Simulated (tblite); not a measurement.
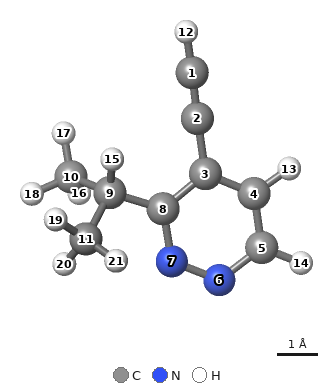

C9H10N2, before the relaxation. Style: ball-and-stick. Shown at a tilt.

Level of theory: GFN2-xTB geometry optimisation, gas phase in tblite.

```xyz
21

C     1.6291    2.2651    1.6691
C     1.5028    1.2902    1.0024
C     1.3834    0.0899    0.2465
C     2.4819   -0.5882   -0.2121
C     2.3611   -1.7645   -0.9489
N     1.1181   -2.2054   -1.2418
N     0.0422   -1.5507   -0.8209
C     0.1245   -0.4070   -0.0762
C    -1.1085    0.2232    0.3347
C    -1.7706    1.2332   -0.4827
C    -2.1095   -0.9052    0.5501
H     1.7109    3.1361    2.2743
H     3.4996   -0.2690    0.0146
H     3.2543   -2.3016   -1.3078
H    -0.9654    0.6776    1.3493
H    -1.5085    1.1683   -1.5457
H    -1.6698    2.2556   -0.0612
H    -2.8664    1.0426   -0.4450
H    -2.8253   -0.4912    1.3167
H    -2.6713   -1.0531   -0.3627
H    -1.6216   -1.8287    0.9016
```

Q: What does the optimiser find from here?

A: H17 moves most after the best rigid fit: 1.01 Å. By element the largest moves are H 1.01 Å, C 0.19 Å, N 0.10 Å. Near-neighbour distances that change, for instance: C9–C10 1.458 → 1.533 Å, C8–C9 1.444 → 1.504 Å, N7–C8 1.367 → 1.318 Å, C11–H19 1.128 → 1.087 Å. Among the angles between lasting bonds that change: C8–C9–C10 122.0° → 108.4°, C9–C11–H19 104.0° → 110.1°, C5–C4–H13 116.0° → 121.8°. Among other motions, torsion angles change about C9–C10 by about 40°, C9–C11 by about 25°. Over 81 geometry steps the energy falls by 83.2 kJ/mol. The run took 0.68 s on 1 thread of Intel(R) Xeon(R) Platinum 8488C (shared host).

The structure at the end:

```xyz
21

C     1.5465    2.2723    1.7445
C     1.4560    1.2844    1.0675
C     1.3657    0.1227    0.2686
C     2.4989   -0.4788   -0.2632
C     2.3052   -1.6125   -1.0457
N     1.1111   -2.1147   -1.2912
N     0.0500   -1.5577   -0.7886
C     0.1219   -0.4827   -0.0291
C    -1.1680    0.1052    0.4741
C    -1.6071    1.2081   -0.4960
C    -2.2505   -0.9619    0.6015
H     1.6201    3.1354    2.3365
H     3.4845   -0.0788   -0.0756
H     3.1347   -2.1400   -1.4949
H    -0.9794    0.5604    1.4536
H    -1.7778    0.7869   -1.4840
H    -0.8457    1.9824   -0.5705
H    -2.5309    1.6637   -0.1480
H    -3.1799   -0.5131    0.9436
H    -2.4154   -1.4367   -0.3609
H    -1.9489   -1.7274    1.3120
```

After the run, drawn alike:

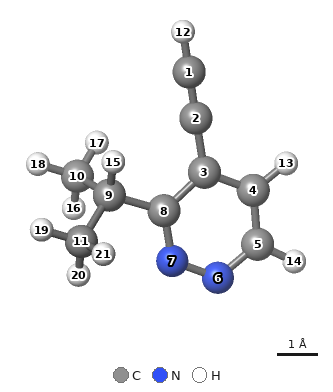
